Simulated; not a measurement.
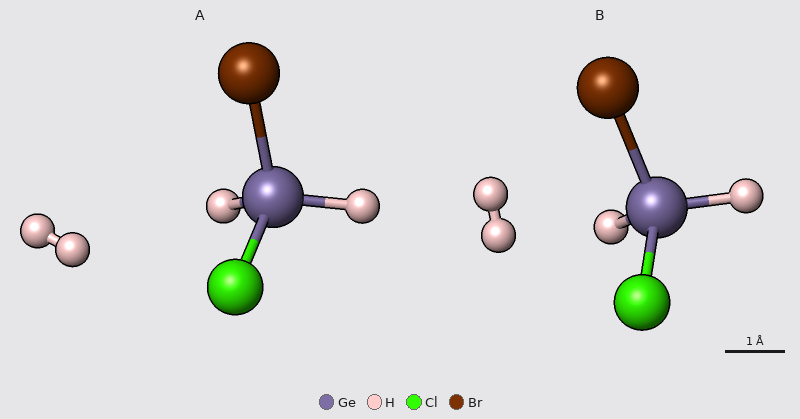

Two geometries of GeH₄BrCl, drawn at one scale. One is the start of a relaxation, the other its converged end. A ball-and-stick model, seen face on.

The calculation used RKS BLYP-D4/def2-SVP. Settings: no spin polarisation; force threshold 0.03 eV/Å; at most 50 steps.

**Which of the two is the end point?**

Structure A is the relaxed one. The run was meant to prepare an end point of a later path (reaction) calculation, from a guessed geometry; whether the relaxed structure still is that end point isn't judged here. Over 21 accepted moves (25 points after the start) the energy falls by 4.28 kcal/mol. The largest force component goes from 1.7 to 0.025 eV/Å. The line search rejected the trial steps at points 13, 15, 21, 24 of the run, counted from 0. The forces were under the threshold at step 5 (counted from 0), but the run went on from there. The atom that moves furthest after the best rigid fit is an H atom (1.11 Å). By element the largest moves are H 1.11 Å, Br 0.74 Å, Ge 0.33 Å, Cl 0.29 Å. Some distances before and after: H–H 0.719 → 0.768 Å, Br–Ge 2.385 → 2.340 Å, Cl–Ge 2.185 → 2.193 Å. Cost: 43 s on 2 threads of Arm Neoverse V1 (shared host), peak memory 0.13 GiB.

Limits of the set-up: the start holds two separate molecules, 2.5 Å apart at their closest, whose relative position is a soft coordinate.
